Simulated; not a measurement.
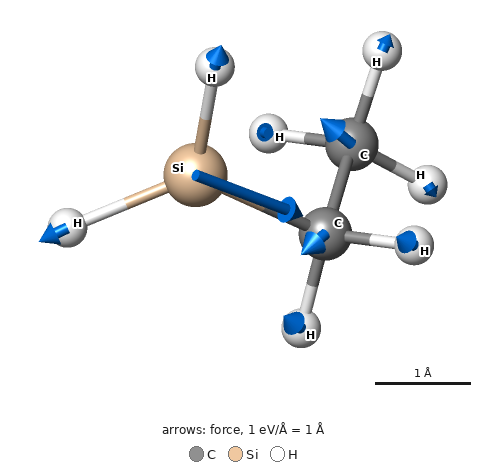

Starting geometry of C₂H₇Si (charge +1) with the computed forces as blue arrows. The picture is a ball-and-stick view, seen from a free direction.

These are results of RKS PBE0-D4/def2-TZVP, not measurements.

The input:
```yaml
crystal:
  periodic: [false, false, false]
  atoms:
    - {symbol: C, position_ang: [-0.921040, 0.562500, -0.684950]}
    - {symbol: C, position_ang: [-0.177250, -0.644310, -0.068400]}
    - {symbol: Si, position_ang: [1.335740, -0.152740, 0.931760]}
    - {symbol: H, position_ang: [-1.779470, 0.198820, -1.242880]}
    - {symbol: H, position_ang: [-0.287210, 1.117450, -1.369930]}
    - {symbol: H, position_ang: [-1.281640, 1.242010, 0.081230]}
    - {symbol: H, position_ang: [0.109780, -1.320750, -0.884920]}
    - {symbol: H, position_ang: [-0.884040, -1.202780, 0.561890]}
    - {symbol: H, position_ang: [1.330360, -0.124810, 2.389740]}
    - {symbol: H, position_ang: [2.554770, 0.324590, 0.286470]}
basis:
  gaussian: {orbitals: def2-TZVP}
total_charge: 1
hamiltonian: {xc: pbe0, dispersion: d4}
relax: {f_tol: 0.005, max_steps: 200}
```

Launched with:
```bash
dft run in.yaml --threads 2 --pin off --events-out ev --progress --plain --max-ram 4352MiB
```

**What follows when this structure is relaxed?**

It isn't relaxed: the largest force vector, on Si3, is 1.55 eV/Å. The final displacements have little in common with the starting forces (cosine between the two patterns 0.05). The atom that moves furthest after the best rigid fit is H4 (1.17 Å). By element the largest moves are H 1.17 Å, Si 0.40 Å, C 0.37 Å. Some distances before and after: Si3–H6 3.085 → 1.898 Å, C1–Si3 2.867 → 2.175 Å, C2–Si3 1.879 → 1.801 Å, C1–H6 1.086 → 1.156 Å. Bond angles that change, for instance: C1–C2–Si3 113.3° → 80.4°, H5–C1–H6 108.6° → 101.0°, H4–C1–H6 108.0° → 101.0°. Among other motions, torsion angles change about C1–C2 by about 60°. Over 18 accepted moves (19 points after the start) the energy falls by 32.2 kJ/mol. Largest force component: 1.2 eV/Å at the start, 0.00085 eV/Å at the end. The line search rejected the trial step at point 18 of the run, counted from 0.

The PBE0-D4/def2-TZVP relaxation behind this (10 atoms in its input) took 48 s on 2 threads of Arm Neoverse V1. The host was shared with other jobs. The program was a development build.
